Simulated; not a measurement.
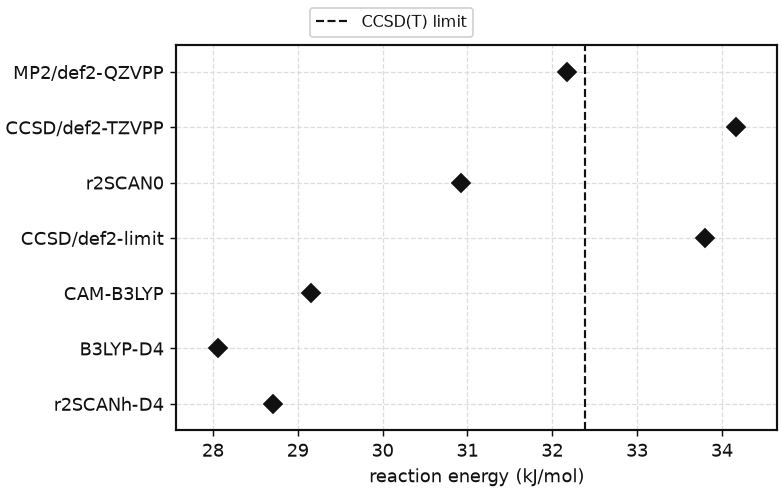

Electronic reaction energy of ZnSiH₃OCl ([SiH3][O][Zn][Cl]) + CH₄O (CO) → CH₃ClOZn (C[O][Zn][Cl]) + SiH₄O (O[SiH3]) (SMILES in brackets) at several levels (functionals in def2-TZVPP unless a basis is named), isolated molecules at PBE0-D4 triple-zeta geometries, minima by their frequencies, no zero-point or thermal terms. The line is frozen-core CCSD(T) at the basis limit (MP2 extrapolated from triple and quadruple zeta, plus CCSD(T) less MP2 in a smaller set). Choice of cores on heavy atoms: Zn/Cu 3s3p. No dispersion term is added to r2SCAN0 and CAM-B3LYP. The distance of MP2/def2-QZVPP and CCSD/def2-TZVPP to the limit includes basis error.

**Which level comes closest to the line (CCSD(T) limit), and which misses most?**

Closest MP2/def2-QZVPP (32.2 kJ/mol), against 32.4 kJ/mol; farthest B3LYP-D4 (28.1 kJ/mol).

**What range do the values span, the line included?**

From 28.1 kJ/mol (B3LYP-D4) to 34.2 kJ/mol (CCSD/def2-TZVPP).

Caveats: no scalar relativity up to krypton; one conformer of each flexible molecule.
